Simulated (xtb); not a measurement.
**CH4Cl2Si (SMILES [SiH3]C(Cl)Cl) at GFN2-xTB**

We compute a geometry optimisation of CH4Cl2Si. 

Program for the calculation: xtb 6.7.1.

5 further runs of the same task are left out: 5 set aside as unsound or not needed.

## Step 1: The structure to begin with

CH4Cl2Si: 8 atoms, total charge 0, spin state singlet. SMILES: `[SiH3]C(Cl)Cl`. The coordinates come from a GFN2-xTB relaxation. The run starts from this shape.

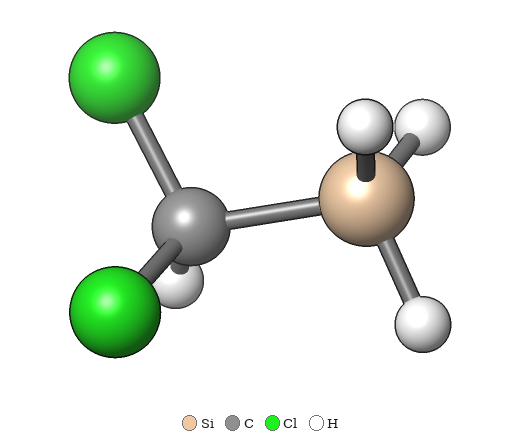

Viewed from a chosen angle; silicon light orange, carbon grey, chlorine green, hydrogen white.

## Step 2: A geometry optimisation at GFN2-xTB

geom.xyz

```xyz
8

Si    -0.190650     0.981180    -0.204930
C      0.009470    -0.897010     0.180620
Cl     0.832110    -1.093070     1.742660
Cl     0.976100    -1.655300    -1.104400
H     -0.887920     1.057480    -1.485980
H     -0.979220     1.538660     0.890970
H      1.157510     1.531520    -0.264080
H     -0.917400    -1.463460     0.245130
```

Started as:

```sh
xtb geom.xyz --opt vtight > xtb.out 2> xtb.err
```

The program printed:

```text
* xtb version 6.7.1
   ID    Z sym.   atoms
    1   14 Si     1
    2    6 C      2
    3   17 Cl     3, 4
    4    1 H      5-8

           -------------------------------------------------
          |                Calculation Setup                |
           -------------------------------------------------

          program call               : xtb geom.xyz --opt vtight
          coordinate file            : geom.xyz
          omp threads                :                     1

           -------------------------------------------------
          |                 G F N 2 - x T B                 |
           -------------------------------------------------

      * Hamiltonian:
        H0-scaling (s, p, d)           1.850000    2.230000    2.230000
        zeta-weighting                 0.500000
      * Dispersion:
        s8                             2.700000
        a1                             0.520000
        a2                             5.000000
        s9                             5.000000
      * Repulsion:
        kExp                           1.500000    1.000000
        rExp                           1.000000
      * Coulomb:
        alpha                          2.000000
        third order                    shell-resolved
        anisotropic                    true
        a3                             3.000000
        a5                             4.000000
        cn-shift                       1.200000
        cn-exp                         4.000000
        max-rad                        5.000000

          ...................................................
          :                      SETUP                      :
          :.................................................:
          :  # basis functions                  38          :
          :  # atomic orbitals                  35          :
          :  # shells                           15          :
          :  # electrons                        26          :
          :  max. iterations                   250          :
          :  Hamiltonian                  GFN2-xTB          :
          :  restarted?                      false          :
          :  GBSA solvation                  false          :
          :  PC potential                    false          :
          :  electronic temp.          300.0000000     K    :
          :  accuracy                    1.0000000          :
          :  -> integral cutoff          0.2500000E+02      :
          :  -> integral neglect         0.1000000E-07      :
          :  -> SCF convergence          0.1000000E-05 Eh   :
          :  -> wf. convergence          0.1000000E-03 e    :
          :  Broyden damping             0.4000000          :
          :  net charge                          0          :
          :  unpaired electrons                  0          :
          ...................................................

 iter      E             dE          RMSdq      gap      omega  full diag
   1    -14.9648364 -0.149648E+02  0.752E+00    5.50       0.0  T
   2    -15.0596577 -0.948213E-01  0.496E+00    4.54       1.0  T
   3    -15.0609001 -0.124244E-02  0.237E+00    4.72       1.0  T
[... 9 lines of this table left out ...]
  13    -15.0635051 -0.478703E-09  0.237E-04    4.80     149.1  T

   *** convergence criteria satisfied after 13 iterations ***

         #    Occupation            Energy/Eh            Energy/eV
      -------------------------------------------------------------
         1        2.0000           -1.0648673             -28.9765
       ...           ...                  ...                  ...
         7        2.0000           -0.4855513             -13.2125
         8        2.0000           -0.4581697             -12.4674
         9        2.0000           -0.4567882             -12.4298
[... 8 lines of this table left out ...]
        18                         -0.1555048              -4.2315
       ...                                ...                  ...
        35                          0.6614721              17.9996
      -------------------------------------------------------------
                  HL-Gap            0.1763456 Eh            4.7986 eV
             Fermi-level           -0.3149077 Eh           -8.5691 eV

 SCC (total)                   0 d,  0 h,  0 min,  0.008 sec
 SCC setup                      ...        0 min,  0.000 sec (  1.342%)
 Dispersion                     ...        0 min,  0.000 sec (  0.493%)
 classical contributions        ...        0 min,  0.000 sec (  0.201%)
 integral evaluation            ...        0 min,  0.001 sec ( 15.051%)
 iterations                     ...        0 min,  0.004 sec ( 54.770%)
 molecular gradient             ...        0 min,  0.002 sec ( 26.251%)
 printout                       ...        0 min,  0.000 sec (  1.741%)

[... 3 lines left out ...]
         :: total energy             -15.000292329586 Eh    ::
[... 39 lines left out ...]
          :   energy convergence         0.1000000E-06 Eh   :
          :   grad. convergence          0.2000000E-03 Eh/α :
[... 26 lines left out ...]
 * total energy  :   -15.0002923 Eh     change       -0.1355787E-09 Eh
[... 17 lines left out ...]
 * total energy  :   -15.0002939 Eh     change       -0.1577269E-05 Eh
[... 16 lines left out ...]
 * total energy  :   -15.0002943 Eh     change       -0.3903863E-06 Eh
[... 16 lines left out ...]
 * total energy  :   -15.0002945 Eh     change       -0.2279087E-06 Eh
[... 15 lines left out ...]
 * total energy  :   -15.0002946 Eh     change       -0.1208386E-06 Eh
[... 15 lines left out ...]
 * total energy  :   -15.0002947 Eh     change       -0.6126159E-07 Eh
[... 4 lines left out ...]
   *** GEOMETRY OPTIMIZATION CONVERGED AFTER 6 ITERATIONS ***
[... 2 lines left out ...]
 total energy gain   :        -0.0000024 Eh       -0.0015 kcal/mol
[... 15 lines left out ...]
 final structure:
[... 31 lines left out ...]
          |                Final Singlepoint                |
[... 18 lines left out ...]
          :  -> SCF convergence          0.1000000E-05 Eh   :
          :  -> wf. convergence          0.1000000E-03 e    :
[... 10 lines left out ...]
   *** convergence criteria satisfied after 3 iterations ***
[... 16 lines left out ...]
 SCC (total)                   0 d,  0 h,  0 min,  0.004 sec
 SCC setup                      ...        0 min,  0.000 sec (  1.595%)
 Dispersion                     ...        0 min,  0.000 sec (  0.488%)
 classical contributions        ...        0 min,  0.000 sec (  0.214%)
 integral evaluation            ...        0 min,  0.001 sec ( 27.079%)
 iterations                     ...        0 min,  0.001 sec ( 22.639%)
 molecular gradient             ...        0 min,  0.002 sec ( 45.622%)
 printout                       ...        0 min,  0.000 sec (  2.189%)

         :::::::::::::::::::::::::::::::::::::::::::::::::::::
         ::                     SUMMARY                     ::
         :::::::::::::::::::::::::::::::::::::::::::::::::::::
         :: total energy             -15.000294707629 Eh    ::
         :: gradient norm              0.000061600450 Eh/a0 ::
         :: HOMO-LUMO gap              4.801713775569 eV    ::
         ::.................................................::
         :: SCC energy               -15.063558241818 Eh    ::
         :: -> isotropic ES            0.022377568787 Eh    ::
         :: -> anisotropic ES         -0.000052156653 Eh    ::
         :: -> anisotropic XC          0.001661308860 Eh    ::
         :: -> dispersion             -0.005852889332 Eh    ::
         :: repulsion energy           0.063263534189 Eh    ::
         :: add. restraining           0.000000000000 Eh    ::
         :: total charge              -0.000000000000 e     ::
         :::::::::::::::::::::::::::::::::::::::::::::::::::::

           -------------------------------------------------
          |                Property Printout                |
           -------------------------------------------------

    * Orbital Energies and Occupations

         #    Occupation            Energy/Eh            Energy/eV
      -------------------------------------------------------------
         1        2.0000           -1.0648509             -28.9761
         2        2.0000           -1.0615631             -28.8866
         3        2.0000           -0.7597508             -20.6739
[... 20 lines of this table left out ...]
        24                          0.0114211               0.3108
       ...                                ...                  ...
        35                          0.6609962              17.9866
      -------------------------------------------------------------
                  HL-Gap            0.1764597 Eh            4.8017 eV
             Fermi-level           -0.3149434 Eh           -8.5700 eV

     #   Z          covCN         q      C6AA      α(0)
     1  14 Si       3.803     0.460    97.817    18.922
     2   6 C        3.571     0.023    20.978     6.663
     3  17 Cl       1.116    -0.189   105.130    15.687
[... 4 lines of this table left out ...]
     8   1 H        0.925     0.056     2.245     2.343

 Mol. C6AA /au·bohr⁶  :       1797.102141
 Mol. C8AA /au·bohr⁸  :      70558.914663
 Mol. α(0) /au        :         68.898741

Wiberg/Mayer (AO) data.
largest (>0.10) Wiberg bond orders for each atom

 ---------------------------------------------------------------------------
     #   Z sym  total        # sym  WBO       # sym  WBO       # sym  WBO
 ---------------------------------------------------------------------------
     1  14 Si   3.544 --     7 H    0.905     6 H    0.900     5 H    0.900
                             2 C    0.798
     2   6 C    3.819 --     8 H    0.989     4 Cl   0.975     3 Cl   0.975
                             1 Si   0.798
     3  17 Cl   1.047 --     2 C    0.975
     4  17 Cl   1.048 --     2 C    0.975
     5   1 H    0.997 --     1 Si   0.900
     6   1 H    0.997 --     1 Si   0.900
     7   1 H    0.998 --     1 Si   0.905
     8   1 H    0.997 --     2 C    0.989
 ---------------------------------------------------------------------------

Topologies differ in total number of bonds
Writing topology from bond orders to xtbtopo.mol

molecular dipole:
                 x           y           z       tot (Debye)
 q only:       -0.810       1.227      -0.283
   full:       -0.653       0.696      -0.169       2.463
molecular quadrupole (traceless):
                xx          xy          yy          xz          yz          zz
 q only:        1.091       2.803       0.750      -0.425      -0.400      -1.840
  q+dip:        2.195       3.372       0.259      -0.460      -0.399      -2.454
   full:        1.170       2.652       1.147      -0.367      -0.591      -2.317

           -------------------------------------------------
          |                Geometry Summary                 |
           -------------------------------------------------

      molecular mass/u    :      115.0338728
   center of mass at/Å    :        0.4974591      -0.6780702       0.1584215
  moments of inertia/u·Å² :        0.1620845E+03   0.1662698E+03   0.3094899E+03
rotational constants/cm⁻¹ :        0.1040052E+00   0.1013872E+00   0.5446909E-01

 * 7 selected distances

     #   Z          #   Z                                           value/Å
     1  14 Si       2   6 C                                       1.9265804 (max)
     2   6 C        3  17 Cl                                      1.7777175
     2   6 C        4  17 Cl                                      1.7775386
     1  14 Si       5   1 H                                       1.4604744
     1  14 Si       6   1 H                                       1.4604527
     1  14 Si       7   1 H                                       1.4569304
     2   6 C        8   1 H                                       1.0885621 (min)

 * 4 distinct bonds (by element types)

   Z      Z             #   av. dist./Å        max./Å        min./Å
   1 H    6 C           1     1.0885621     1.0885621     1.0885621
   1 H   14 Si          3     1.4592859     1.4604744     1.4569304
   6 C   14 Si          1     1.9265804     1.9265804     1.9265804
   6 C   17 Cl          2     1.7776281     1.7777175     1.7775386

optimized geometry written to: xtbopt.xyz

           -------------------------------------------------
          | TOTAL ENERGY              -15.000294707629 Eh   |
          | GRADIENT NORM               0.000061600450 Eh/α |
          | HOMO-LUMO GAP               4.801713775569 eV   |
           -------------------------------------------------

------------------------------------------------------------------------
------------------------------------------------------------------------
 total:
 * wall-time:     0 d,  0 h,  0 min,  0.054 sec
 *  cpu-time:     0 d,  0 h,  0 min,  0.054 sec
 * ratio c/w:     0.986 speedup
 SCF:
 * wall-time:     0 d,  0 h,  0 min,  0.008 sec
 *  cpu-time:     0 d,  0 h,  0 min,  0.008 sec
 * ratio c/w:     0.976 speedup
 ANC optimizer:
 * wall-time:     0 d,  0 h,  0 min,  0.035 sec
 *  cpu-time:     0 d,  0 h,  0 min,  0.035 sec
 * ratio c/w:     0.988 speedup
```

Standard error:

```text
normal termination of xtb
```

It took 0.085 s on 1 thread of Intel Xeon at 2.70GHz, shared host.

Steps, from the record of the run:

```csv
step,energy from the first frame kept (eV)
0,0.0000
1,0.0000
2,-0.0001
3,-0.0001
4,-0.0001
5,-0.0001
```

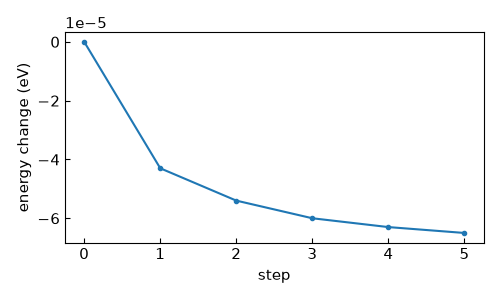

Energy along the run.

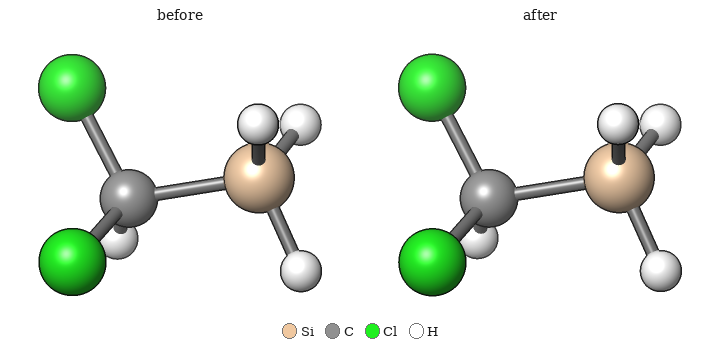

Before and after, at one scale.

After the run. Bond lengths: Si1–C2 1.927 Å, C2–Cl3 1.778 Å, C2–Cl4 1.778 Å, Si1–H5 1.460 Å, Si1–H6 1.460 Å, Si1–H7 1.457 Å, C2–H8 1.089 Å. Some angles: Si1–C2–Cl3 109.3°, Si1–C2–Cl4 109.3°, Cl3–C2–Cl4 109.6°, Si1–C2–H8 115.5°, Cl3–C2–H8 106.5°, Cl4–C2–H8 106.5°, C2–Si1–H5 106.0°, C2–Si1–H6 106.0°, C2–Si1–H7 106.3°, H5–Si1–H6 112.5°.

## Step 3: Summary of results

At GFN2-xTB:

| quantity | value |
| --- | --- |
| total energy at the end | -15.00029 Eh |
| dipole moment | 2.46 D |
| HOMO energy | -10.97 eV |
| LUMO energy | -6.17 eV |
| HOMO–LUMO gap | 4.80 eV |
| dispersion energy | -15.37 kJ/mol |
| mean polarisability (D4 model) | 68.9 bohr³ |

**Reading.** At the final geometry: Bond lengths: Si1–C2 1.927 Å, C2–Cl3 1.778 Å, C2–Cl4 1.778 Å, Si1–H5 1.460 Å, Si1–H6 1.460 Å, Si1–H7 1.457 Å, C2–H8 1.089 Å. Some angles: Si1–C2–Cl3 109.3°, Si1–C2–Cl4 109.3°, Cl3–C2–Cl4 109.6°, Si1–C2–H8 115.5°, Cl3–C2–H8 106.5°, Cl4–C2–H8 106.5°, C2–Si1–H5 106.0°, C2–Si1–H6 106.0°, C2–Si1–H7 106.3°, H5–Si1–H6 112.5°. The optimisation took 6 steps and changed the energy by -0.000 eV. Mulliken charges run from -0.19 on Cl3 to +0.46 on Si1.
